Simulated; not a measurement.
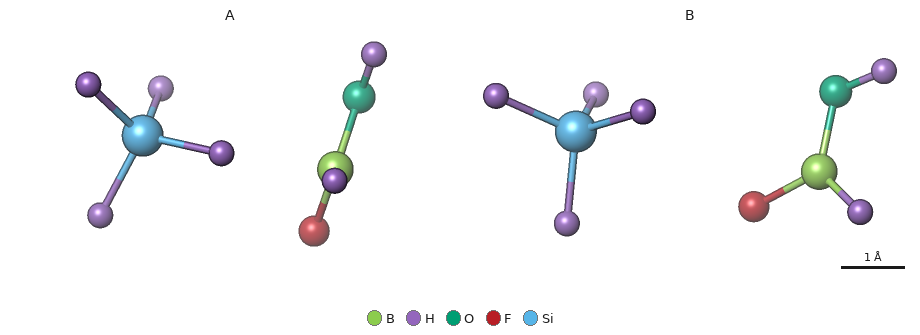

Two geometries of BSiH$_{6}$OF, drawn at one scale. One is the start of a relaxation, the other its converged end. Style: ball-and-stick. Shown face on.

All numbers below come from RKS PBE0-D4/6-31G*. (no spin polarisation; force threshold 0.03 eV/Å; at most 50 steps)

**Which one is relaxed?**

Structure B is the relaxed one. The run prepares an end point of a later path (reaction) calculation, from a guessed geometry. After 24 accepted moves (28 points after the start) the energy has fallen by 5.47 kcal/mol. Largest force component: 0.59 eV/Å at the start, 0.023 eV/Å at the end. The line search rejected the trial steps at points 7, 9, 15, 21 of the run. The forces were under the threshold at step 19, but the run went on from there. The largest move after the best rigid fit is that of an H atom, 1.26 Å. By element the largest moves are H 1.26 Å, F 0.53 Å, Si 0.44 Å, B 0.39 Å, O 0.34 Å. Near-neighbour distances that change, for instance: H–Si 1.473 → 1.489 Å, B–H 1.191 → 1.200 Å.

Timing: the PBE0-D4/6-31G* relaxation behind this (10 atoms in its input) needed 94 s of wall time on one thread of Arm Neoverse V1, with a peak memory of 0.17 GiB. The host was shared with other jobs. The program was a development build.
